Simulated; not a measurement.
Run report: C5H12O, geometry relaxation

- system: C5H12O, SMILES COC(C)(C)C
- method: HF/3-21G, RHF

The geometry comes from this level: PBE0-D4/def2-TZVP. Figures and captions count atoms from 1; the log counts them from 0 in places.

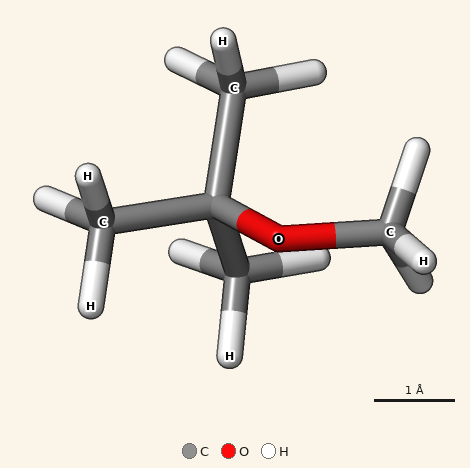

Fig. 1: The structure as given in the input (stick view, seen at a tilt).

## Input
```yaml
crystal:
  periodic: [false, false, false]
  atoms:
    - symbol: C
      position_ang: [1.100480, -0.959970, 1.521140]
    - symbol: O
      position_ang: [0.926810, 0.250950, 0.840530]
    - symbol: C
      position_ang: [-0.065020, 0.288910, -0.186400]
    - symbol: C
      position_ang: [0.265150, -0.694660, -1.303090]
    - symbol: C
      position_ang: [0.010140, 1.713440, -0.707460]
    - symbol: C
      position_ang: [-1.452030, 0.012340, 0.382080]
    - symbol: H
      position_ang: [1.887870, -0.791620, 2.256890]
    - symbol: H
      position_ang: [1.419790, -1.774780, 0.859720]
    - symbol: H
      position_ang: [0.196730, -1.278490, 2.055120]
    - symbol: H
      position_ang: [1.283800, -0.531380, -1.661950]
    - symbol: H
      position_ang: [0.173680, -1.732230, -0.975000]
    - symbol: H
      position_ang: [-0.421230, -0.555430, -2.141050]
    - symbol: H
      position_ang: [1.010890, 1.920540, -1.091450]
    - symbol: H
      position_ang: [-0.713160, 1.872080, -1.509770]
    - symbol: H
      position_ang: [-0.199490, 2.419500, 0.098370]
    - symbol: H
      position_ang: [-2.212110, 0.180080, -0.383980]
    - symbol: H
      position_ang: [-1.656610, 0.680160, 1.221850]
    - symbol: H
      position_ang: [-1.555690, -1.019450, 0.724460]
basis:
  gaussian:
    orbitals: 3-21G.json
hamiltonian:
  xc: hf
relax:
  f_tol: 0.002
output: {orbitals: {seedname: orbitals}}
```

Hardware: 1 thread of Arm Neoverse V1, 24 GiB of memory available, shared host.

Run as:
```bash
dft run molecule.yaml --threads 1 --pin off --max-ram 3480MiB --events-out events.jsonl --progress --plain --runs-dir runs
```

## Output
```
The last accepted step is kept in runs//last_step.txt (removed where the run ends without a failure and the disk answers)
Functional definition: HF
  name "HF"
  exchange = exact_x
  correlation = 0
1044 factors; integrals over basis functions are off by at most 4.8e-4 eV
mean field evaluation 1: about -7335.4668 eV, gradient 3.1e1 eV
mean field evaluation 2: about -7335.8978 eV, gradient 3.1e1 eV
mean field evaluation 4: about -7338.3618 eV, gradient 3.6e0 eV
mean field evaluation 8: about -7338.3898 eV, gradient 6.4e-5 eV
mean field -7338.38978666 eV, -269.6808505205 hartree, gradient 1.8e-5 eV, S^2 0.000000; 0 other end points of the search recorded, 0 dependent functions left out
the calculation of the forces begins
reference -7338.38978666 eV, -269.6808505205 hartree; 25, 25 occupied and 53, 53 virtual orbitals, 1044 factors
relax step   1: F+E_penalty+E_count = -7338.38978666 eV  Δ(F+E_penalty+E_count) = +0.000e0 eV  max|allowed force component| = 1.276e0 eV/Å  Δτ_max = 0.0000 Å  (32 SCF iters, accepted)
these checks for a lower state are left out or cut short: starts, cluster_reference, orbital_swaps, neighbouring_geometries, increment
1044 factors; integrals over basis functions are off by at most 4.9e-4 eV
mean field evaluation 16: about -7338.4488 eV, gradient 8.4e-3 eV
mean field -7338.44876414 eV, -269.6830179029 hartree, gradient 7.4e-6 eV, S^2 0.000000; 0 other end points of the search recorded, 0 dependent functions left out
the calculation of the forces begins
reference -7338.44876414 eV, -269.6830179029 hartree; 25, 25 occupied and 53, 53 virtual orbitals, 1044 factors
relax step   2: F+E_penalty+E_count = -7338.44876414 eV  Δ(F+E_penalty+E_count) = -5.898e-2 eV  max|allowed force component| = 5.685e-1 eV/Å  Δτ_max = 0.0868 Å  (34 SCF iters, accepted)
these checks for a lower state are left out or cut short: starts, cluster_reference, orbital_swaps, neighbouring_geometries, increment
1044 factors; integrals over basis functions are off by at most 4.9e-4 eV
mean field -7338.45647007 eV, -269.6833010906 hartree, gradient 7.5e-6 eV, S^2 0.000000; 0 other end points of the search recorded, 0 dependent functions left out
the calculation of the forces begins
reference -7338.45647007 eV, -269.6833010906 hartree; 25, 25 occupied and 53, 53 virtual orbitals, 1044 factors
relax step   3: F+E_penalty+E_count = -7338.45647007 eV  Δ(F+E_penalty+E_count) = -7.706e-3 eV  max|allowed force component| = 1.910e-1 eV/Å  Δτ_max = 0.0149 Å  (34 SCF iters, accepted)
these checks for a lower state are left out or cut short: starts, cluster_reference, orbital_swaps, neighbouring_geometries, increment
1044 factors; integrals over basis functions are off by at most 4.9e-4 eV
mean field evaluation 32: about -7338.4561 eV, gradient 8.1e-1 eV
mean field -7338.45753814 eV, -269.6833403416 hartree, gradient 6.6e-6 eV, S^2 0.000000; 0 other end points of the search recorded, 0 dependent functions left out
the calculation of the forces begins
reference -7338.45753814 eV, -269.6833403416 hartree; 25, 25 occupied and 53, 53 virtual orbitals, 1044 factors
relax step   4: F+E_penalty+E_count = -7338.45753814 eV  Δ(F+E_penalty+E_count) = -1.068e-3 eV  max|allowed force component| = 3.875e-2 eV/Å  Δτ_max = 0.0063 Å  (37 SCF iters, accepted)
these checks for a lower state are left out or cut short: starts, cluster_reference, orbital_swaps, neighbouring_geometries, increment
1044 factors; integrals over basis functions are off by at most 4.9e-4 eV
mean field -7338.45761322 eV, -269.6833431006 hartree, gradient 6.6e-6 eV, S^2 0.000000; 0 other end points of the search recorded, 0 dependent functions left out
the calculation of the forces begins
reference -7338.45761322 eV, -269.6833431006 hartree; 25, 25 occupied and 53, 53 virtual orbitals, 1044 factors
relax step   5: F+E_penalty+E_count = -7338.45761322 eV  Δ(F+E_penalty+E_count) = -7.508e-5 eV  max|allowed force component| = 7.756e-3 eV/Å  Δτ_max = 0.0021 Å  (37 SCF iters, accepted)
these checks for a lower state are left out or cut short: starts, cluster_reference, orbital_swaps, neighbouring_geometries, increment
1044 factors; integrals over basis functions are off by at most 4.9e-4 eV
mean field -7338.45762058 eV, -269.6833433710 hartree, gradient 6.6e-6 eV, S^2 0.000000; 0 other end points of the search recorded, 0 dependent functions left out
the calculation of the forces begins
reference -7338.45762058 eV, -269.6833433710 hartree; 25, 25 occupied and 53, 53 virtual orbitals, 1044 factors
relax step   6: F+E_penalty+E_count = -7338.45762058 eV  Δ(F+E_penalty+E_count) = -7.357e-6 eV  max|allowed force component| = 1.987e-3 eV/Å  Δτ_max = 0.0024 Å  (37 SCF iters, accepted)
1044 factors; integrals over basis functions are off by at most 4.9e-4 eV
mean field evaluation 64: about -7338.4576 eV, gradient 6.5e-6 eV
```

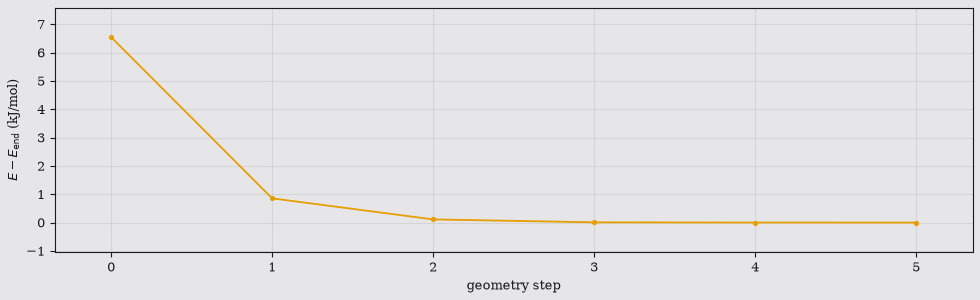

Fig. 2: Progress of the relaxation, step by step (the first geometry is step 0 here and step 1 in the log).

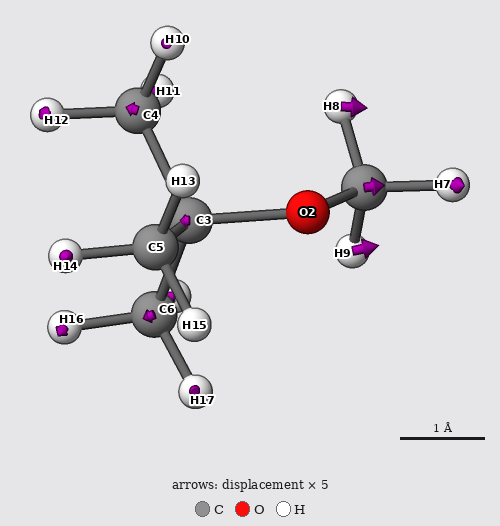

Fig. 3: The starting structure with the displacements as pink arrows, magnified 5 times (ball-and-stick view, seen at a tilt). The two geometries are laid on each other by the best rigid fit. The largest move after the best rigid fit is that of H9, 0.067 Å. By element the largest moves are H 0.067 Å, C 0.052 Å, O 0.006 Å. Distances before and after: C1–O2 1.400 → 1.433 Å, O2–C3 1.428 → 1.449 Å, C1–H8 1.097 → 1.083 Å, C3–C4 1.524 → 1.535 Å. After 5 geometry steps the energy has fallen by 6.54 kJ/mol. The largest force component goes from 1.3 to 0.002 eV/Å. (Atoms are counted from 1 in the order of the input.)

```
mean field -7338.45762058 eV, -269.6833433710 hartree, gradient 6.6e-6 eV, S^2 0.000000; 1 other end points of the search recorded, 0 dependent functions left out
the calculation of the forces begins
reference -7338.45762058 eV, -269.6833433710 hartree; 25, 25 occupied and 53, 53 virtual orbitals, 1044 factors
Total energy: -7338.45762058 eV, -269.6833433710 hartree
Atom 0 at     1.132285    -0.974537     1.560196 Å, force    -0.000208    -0.000840     0.000163 eV/Å
Atom 1 at     0.923657     0.246336     0.838569 Å, force    -0.000684     0.001198    -0.001279 eV/Å
Atom 2 at    -0.083055     0.284661    -0.203315 Å, force     0.000194     0.001987    -0.000646 eV/Å
Atom 3 at     0.250279    -0.702019    -1.330931 Å, force    -0.000162    -0.000046     0.000585 eV/Å
Atom 4 at     0.008925     1.725083    -0.713552 Å, force    -0.000330    -0.000848     0.000070 eV/Å
Atom 5 at    -1.480920     0.010538     0.368513 Å, force     0.000582    -0.000349    -0.000077 eV/Å
Atom 6 at     1.915768    -0.767000     2.274103 Å, force     0.000086    -0.000449     0.000297 eV/Å
Atom 7 at     1.455201    -1.782534     0.914796 Å, force    -0.000066     0.000001     0.000434 eV/Å
Atom 8 at     0.246359    -1.289762     2.098213 Å, force     0.000458    -0.000005     0.000035 eV/Å
Atom 9 at     1.269945    -0.545170    -1.661567 Å, force     0.000834    -0.000043    -0.000359 eV/Å
Atom 10 at     0.144367    -1.731351    -1.008663 Å, force    -0.000344     0.000710    -0.000249 eV/Å
Atom 11 at    -0.418313    -0.542956    -2.168611 Å, force    -0.000606    -0.000388     0.000453 eV/Å
Atom 12 at     1.010510     1.914172    -1.077826 Å, force     0.000191    -0.000362     0.000176 eV/Å
Atom 13 at    -0.702970     1.899264    -1.511512 Å, force     0.000108    -0.000459     0.000293 eV/Å
Atom 14 at    -0.190593     2.408631     0.101660 Å, force     0.000015    -0.000260     0.000327 eV/Å
Atom 15 at    -2.232273     0.203182    -0.388046 Å, force     0.000229    -0.000750    -0.000367 eV/Å
Atom 16 at    -1.661211     0.661570     1.215436 Å, force    -0.000285     0.000430     0.000798 eV/Å
Atom 17 at    -1.587963    -1.018118     0.692546 Å, force    -0.000014     0.000472    -0.000655 eV/Å
Dipole moment:    -0.170860    -0.273422    -0.060174 e Å
```

## Trajectory as extended XYZ (Å, eV, eV/Å), 6 frames, from step=1 to step=6
```
18
Properties=species:S:1:pos:R:3:forces:R:3 step=1 energy=-7338.38979
C     1.1005   -0.9600    1.5211    0.4300  -1.2761   0.9687
O     0.9268    0.2510    0.8405    0.2094   0.7506  -0.0982
C    -0.0650    0.2889   -0.1864   -0.2955   0.1726  -0.3729
C     0.2651   -0.6947   -1.3031    0.0667  -0.4575  -0.5823
C     0.0101    1.7134   -0.7075   -0.0023   0.7133  -0.3013
C    -1.4520    0.0123    0.3821   -0.7078  -0.1390   0.1782
H     1.8879   -0.7916    2.2569   -0.2535  -0.0955  -0.2197
H     1.4198   -1.7748    0.8597   -0.1391   0.3086   0.3140
H     0.1967   -1.2785    2.0551    0.3998   0.0899  -0.2127
H     1.2838   -0.5314   -1.6620   -0.2773  -0.0409   0.1488
H     0.1737   -1.7322   -0.9750    0.0356   0.2913  -0.1074
H    -0.4212   -0.5554   -2.1410    0.1808  -0.0108   0.2402
H     1.0109    1.9205   -1.0915   -0.2750  -0.0920   0.1581
H    -0.7132    1.8721   -1.5098    0.1877  -0.0429   0.2085
H    -0.1995    2.4195    0.0984    0.0923  -0.2436  -0.2031
H    -2.2121    0.1801   -0.3840    0.2285  -0.0295   0.1940
H    -1.6566    0.6802    1.2219    0.1044  -0.1983  -0.2245
H    -1.5557   -1.0194    0.7245    0.0153   0.2998  -0.0884
18
Properties=species:S:1:pos:R:3:forces:R:3 step=2 energy=-7338.44876
C     1.1405   -0.9655    1.5642    0.0582  -0.5685   0.2958
O     0.9221    0.2378    0.8412    0.0936   0.3242  -0.0396
C    -0.0789    0.2800   -0.1968   -0.1690  -0.0251  -0.1613
C     0.2444   -0.6973   -1.3311    0.0920  -0.1741  -0.1772
C     0.0093    1.7152   -0.7090    0.0612   0.2891  -0.0590
C    -1.4801    0.0128    0.3613   -0.2248  -0.0439   0.1331
H     1.9255   -0.7615    2.2827   -0.0747   0.0648  -0.1034
H     1.4693   -1.7852    0.9301   -0.0362   0.1164  -0.0002
H     0.2607   -1.2950    2.1115    0.0423   0.0847  -0.0767
H     1.2650   -0.5442   -1.6689   -0.0725  -0.0051   0.0380
H     0.1344   -1.7330   -1.0247    0.0138   0.0666   0.0308
H    -0.4269   -0.5293   -2.1682    0.0473   0.0138   0.0828
H     1.0107    1.9106   -1.0779   -0.0678  -0.0327   0.0389
H    -0.7043    1.8899   -1.5085    0.0496  -0.0433   0.0685
H    -0.1912    2.4059    0.1032    0.0187  -0.0683  -0.0463
H    -2.2273    0.2105   -0.4016    0.0848  -0.0013   0.0467
H    -1.6688    0.6646    1.2090    0.0287  -0.0470  -0.0610
H    -1.6043   -1.0164    0.6837    0.0550   0.0497  -0.0098
18
Properties=species:S:1:pos:R:3:forces:R:3 step=3 energy=-7338.45647
C     1.1346   -0.9705    1.5603   -0.0063  -0.1910   0.0732
O     0.9193    0.2427    0.8362    0.0882   0.1225   0.0387
C    -0.0845    0.2850   -0.2046   -0.0242  -0.0770   0.0075
C     0.2479   -0.7026   -1.3317   -0.0059   0.0050  -0.0389
C     0.0110    1.7258   -0.7118   -0.0118   0.0157  -0.0186
C    -1.4824    0.0098    0.3665   -0.0343   0.0167  -0.0112
H     1.9178   -0.7627    2.2751   -0.0036   0.0413  -0.0209
H     1.4604   -1.7835    0.9216    0.0003   0.0292  -0.0275
H     0.2530   -1.2932    2.1023   -0.0142   0.0352  -0.0133
H     1.2671   -0.5477   -1.6647    0.0058   0.0114   0.0061
H     0.1419   -1.7328   -1.0118   -0.0064   0.0119   0.0209
H    -0.4212   -0.5426   -2.1686   -0.0037  -0.0017  -0.0086
H     1.0125    1.9155   -1.0756    0.0086  -0.0173  -0.0004
H    -0.6998    1.9030   -1.5096   -0.0110  -0.0005  -0.0111
H    -0.1873    2.4098    0.1032   -0.0066  -0.0109   0.0144
H    -2.2325    0.2020   -0.3912   -0.0087   0.0005  -0.0034
H    -1.6659    0.6606    1.2129    0.0104   0.0094   0.0016
H    -1.5919   -1.0185    0.6914    0.0235  -0.0004  -0.0086
18
Properties=species:S:1:pos:R:3:forces:R:3 step=4 energy=-7338.45754
C     1.1330   -0.9741    1.5604   -0.0058  -0.0388   0.0105
O     0.9227    0.2452    0.8385   -0.0048   0.0302  -0.0177
C    -0.0837    0.2847   -0.2038   -0.0076   0.0020  -0.0086
C     0.2494   -0.7019   -1.3321   -0.0043   0.0057   0.0284
C     0.0096    1.7253   -0.7130    0.0022  -0.0166   0.0092
C    -1.4822    0.0110    0.3676    0.0281  -0.0077  -0.0033
H     1.9160   -0.7655    2.2742    0.0066   0.0040   0.0050
H     1.4571   -1.7828    0.9164    0.0017   0.0041  -0.0060
H     0.2480   -1.2914    2.0989   -0.0038   0.0065  -0.0006
H     1.2684   -0.5445   -1.6636    0.0095   0.0023  -0.0033
H     0.1450   -1.7305   -1.0077   -0.0017  -0.0106  -0.0066
H    -0.4202   -0.5442   -2.1689   -0.0056   0.0009  -0.0034
H     1.0114    1.9131   -1.0763    0.0096   0.0059  -0.0061
H    -0.7018    1.9008   -1.5107   -0.0062   0.0015  -0.0069
H    -0.1891    2.4076    0.1030   -0.0028   0.0111   0.0059
H    -2.2333    0.2012   -0.3896   -0.0032   0.0000  -0.0058
H    -1.6634    0.6630    1.2132   -0.0015   0.0069   0.0076
H    -1.5869   -1.0170    0.6935   -0.0103  -0.0072   0.0017
18
Properties=species:S:1:pos:R:3:forces:R:3 step=5 energy=-7338.45761
C     1.1323   -0.9747    1.5600   -0.0002  -0.0068   0.0028
O     0.9233    0.2462    0.8386   -0.0011   0.0039  -0.0031
C    -0.0832    0.2850   -0.2035   -0.0015  -0.0060   0.0009
C     0.2499   -0.7020   -1.3310    0.0014   0.0049   0.0063
C     0.0094    1.7255   -0.7133   -0.0011  -0.0055   0.0013
C    -1.4812    0.0106    0.3681    0.0078   0.0022   0.0001
H     1.9155   -0.7669    2.2741    0.0002  -0.0005   0.0004
H     1.4558   -1.7826    0.9147   -0.0007   0.0032   0.0005
H     0.2465   -1.2907    2.0979    0.0016   0.0024  -0.0017
H     1.2691   -0.5444   -1.6628    0.0005  -0.0012  -0.0015
H     0.1453   -1.7311   -1.0075   -0.0006  -0.0003  -0.0026
H    -0.4199   -0.5441   -2.1679   -0.0002  -0.0004  -0.0014
H     1.0111    1.9140   -1.0773   -0.0003   0.0014  -0.0006
H    -0.7024    1.9001   -1.5112    0.0001   0.0011  -0.0004
H    -0.1898    2.4086    0.1023   -0.0001   0.0014  -0.0009
H    -2.2322    0.2011   -0.3892   -0.0014   0.0001  -0.0001
H    -1.6624    0.6629    1.2139   -0.0018  -0.0003   0.0008
H    -1.5869   -1.0176    0.6938   -0.0026   0.0004  -0.0007
18
Properties=species:S:1:pos:R:3:forces:R:3 step=6 energy=-7338.45762
C     1.1323   -0.9745    1.5602   -0.0002  -0.0008   0.0002
O     0.9237    0.2463    0.8386   -0.0007   0.0012  -0.0013
C    -0.0831    0.2847   -0.2033    0.0002   0.0020  -0.0006
C     0.2503   -0.7020   -1.3309   -0.0002   0.0000   0.0006
C     0.0089    1.7251   -0.7136   -0.0003  -0.0008   0.0001
C    -1.4809    0.0105    0.3685    0.0006  -0.0003  -0.0001
H     1.9158   -0.7670    2.2741    0.0001  -0.0004   0.0003
H     1.4552   -1.7825    0.9148   -0.0001   0.0000   0.0004
H     0.2464   -1.2898    2.0982    0.0005   0.0000   0.0000
H     1.2699   -0.5452   -1.6616    0.0008   0.0000  -0.0004
H     0.1444   -1.7314   -1.0087   -0.0003   0.0007  -0.0002
H    -0.4183   -0.5430   -2.1686   -0.0006  -0.0004   0.0005
H     1.0105    1.9142   -1.0778    0.0002  -0.0004   0.0002
H    -0.7030    1.8993   -1.5115    0.0001  -0.0005   0.0003
H    -0.1906    2.4086    0.1017    0.0000  -0.0003   0.0003
H    -2.2323    0.2032   -0.3880    0.0002  -0.0008  -0.0004
H    -1.6612    0.6616    1.2154   -0.0003   0.0004   0.0008
H    -1.5880   -1.0181    0.6925    0.0000   0.0005  -0.0007
```

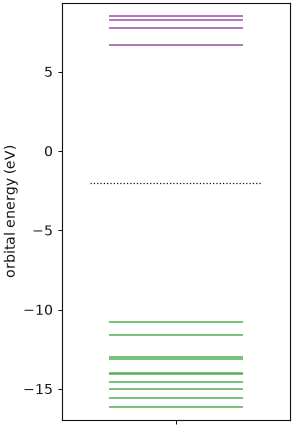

Fig. 4: Orbital energies near the frontier; the dotted line parts filled from empty levels, and levels within 0.02 eV of each other stand side by side. Highest filled −10.79 eV, lowest empty 6.68 eV, 17.47 eV apart.

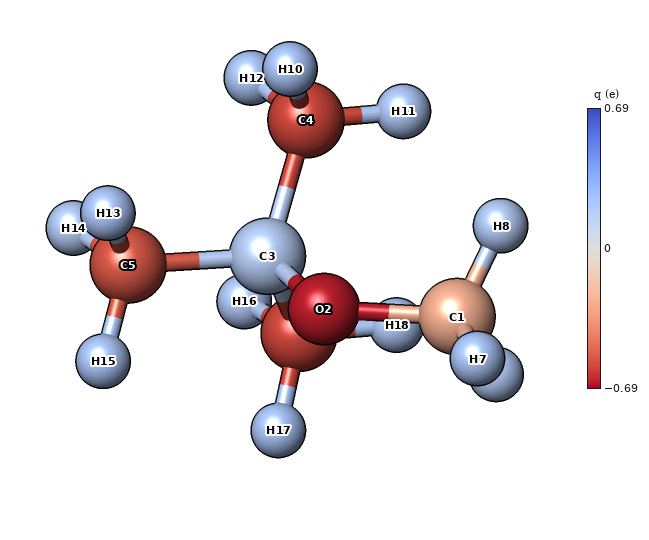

Fig. 5: Mulliken charges, as the colour of each atom (ball-and-stick view, seen at a tilt; atoms are numbered from 1 in the order of the input). By element: C −0.57 to +0.17, O −0.65 and H +0.18 to +0.22 e.

## Results in brief

| quantity | value |
| --- | --- |
| outcome | converged |
| total energy | −269.683343 hartree |
| basis functions | 78 |
| largest force | 0.002 eV/Å |
| SCF solution under orbital rotations | stable |
| HOMO | −10.79 eV |
| LUMO | 6.68 eV |
| dipole moment | 1.58 D |
| wall time | 11 s |
| peak memory | 0.17 GiB |
